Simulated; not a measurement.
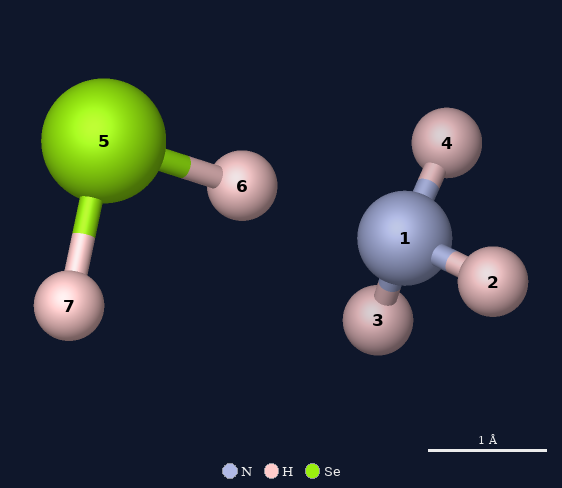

(Drawn from a calculation with the program.)

Atoms carry their numbers in the input. Geometry: a pair of rigid molecules at a changed separation.

Estimate the angles H2–N1–H3, H2–N1–H4, H3–N1–H4, H6–Se5–H7.

```tsv
angle	degrees
H2–N1–H3	107.6
H2–N1–H4	107.5
H3–N1–H4	107.5
H6–Se5–H7	91.8
```

Run time: the PBE-D4/def2-TZVPPD run behind this (7 atoms in its input) took 1 s (wall time) on 2 threads (processor not recorded). The program was a development build.
